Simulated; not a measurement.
System: the uranium ion U⁸⁴⁺, configuration [He] 2s2 2p4 (high spin). Theory: scalar-relativistic Kohn-Sham, r2SCAN, spin-polarised, spherical densities, finite nucleus (computed with the in-house radial solver).

```
Z 92
configuration [He] 2s2 2p4 3s0 3p0
relativity scalar-relativistic
functional r2scan,r2scan
spin polarised
nucleus finite rms 5.8571 fm
c 137.035999084
```

Wanted: the number of electrons inside radius r (solid) and the radial density 4πr²ρ (dashed).

The count levels off at 8 electrons. Half of them lie within 0.0411 bohr, 90 % within 0.0801 bohr and 99 % within 0.120 bohr. The radial density has a minimum at 0.0219 bohr, where the count stands at 2.1; this parts the shells that the density resolves.

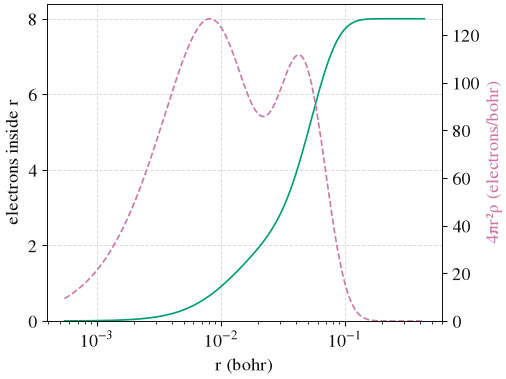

Timing: the run behind this took 0.08 s (wall time) on one thread (processor not recorded).
